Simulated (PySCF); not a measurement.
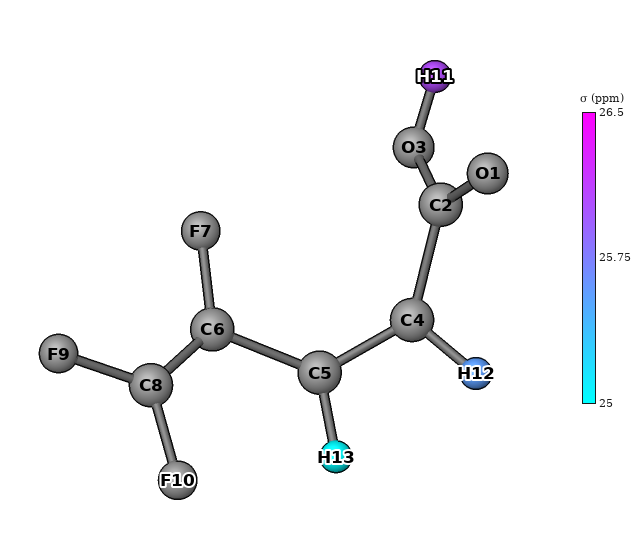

Atoms are coloured by their isotropic NMR shieldings (H only, the others grey). Geometry: a frame of a GFN2-xTB molecular-dynamics simulation, not a minimum. Level of theory: GIAO PBE0/pcSseg-1 NMR shielding, non-relativistic, gas phase (PySCF 2.14.0).

List the isotropic NMR shieldings of the H atoms.

```
atom  σ (ppm)
 H11    26.05
 H12    25.56
 H13    25.02
```

The PBE0/pcSseg-1 NMR shielding run behind this (13 atoms in its input) took 61 s of wall time on one thread (processor not recorded).
